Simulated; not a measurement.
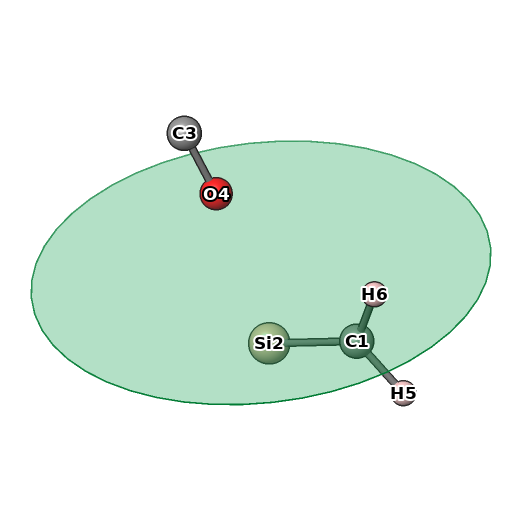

A disc through the centre of mass is drawn in. Distant atoms are faded towards the background colour. The computed structure is the end point of a PBE-D4/def2-SVP optimisation. No frequency run is at hand to confirm it as a minimum.

### Is the plane of the disc a mirror plane of the structure?

No. The point group is Cs, with 1 mirror plane, and this plane isn't one of its mirror planes.

Time and hardware: the run behind this (6 atoms in its input) took 9.5 s of wall time on 2 threads of Intel Xeon 6975P-C. The host was shared, so the time is rough. The program was a development build.
